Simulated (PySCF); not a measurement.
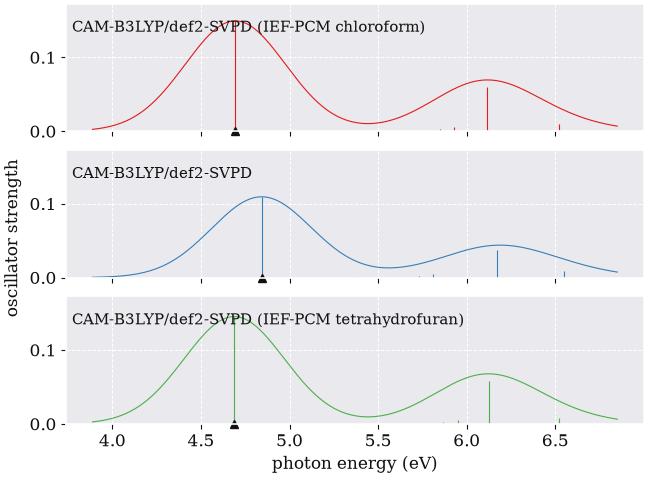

Vertical TDDFT spectra of C₃H₄N₂S, SMILES Nc1cnsc1 at one geometry and several levels (PySCF 2.14.0, at a PBE0-D3(BJ)/def2-SVP geometry (no frequency check)); sticks with Gaussians of 1/e half-width 0.40 eV, the triangle marks S1, which has the same leading orbital pair at all these levels. Only the lowest states were computed, so the high end is incomplete.

Question: Order the levels by their S1 energy.

Answer: From lowest to highest: CAM-B3LYP/def2-SVPD (IEF-PCM tetrahydrofuran) 4.69 eV, CAM-B3LYP/def2-SVPD (IEF-PCM chloroform) 4.69 eV, CAM-B3LYP/def2-SVPD 4.84 eV; a spread of 0.15 eV.

Limits of at least one run: core orbitals are frozen in the response.

Run times: 3 timed runs behind this (TDDFT CAM-B3LYP/def2-SVPD; inputs of 10 atoms) needed 22 to 35 s of wall time each, on one thread of Intel Xeon Platinum 8259CL. The hosts were shared, so the times are rough.
